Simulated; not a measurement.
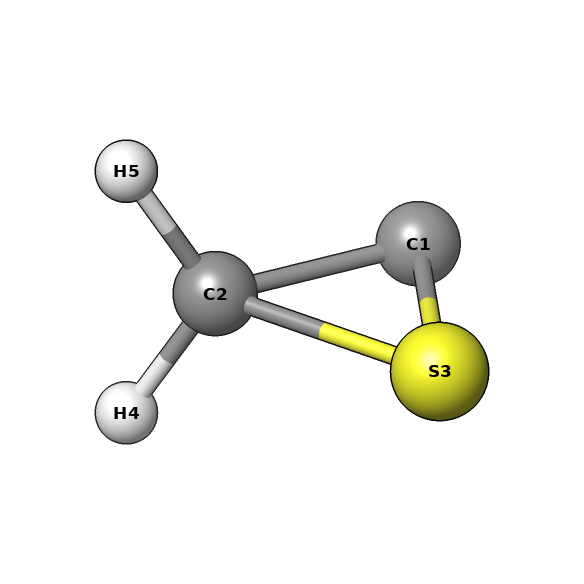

The geometry was computed by an optimisation with PBE0-D4/def2-TZVP. No frequency run is at hand to confirm it as a minimum.

List the bonds and their lengths.

| bond | length (Å) |
| --- | --- |
| C1–C2 | 1.487 |
| C1–S3 | 1.690 |
| C2–S3 | 1.797 |
| C2–H4 | 1.087 |
| C2–H5 | 1.087 |

Timing: the PBE0-D4/def2-TZVP run behind this (5 atoms in its input) took 7.5 s on 2 threads of Arm Neoverse V2. The host was shared with other jobs. The program was a development build.
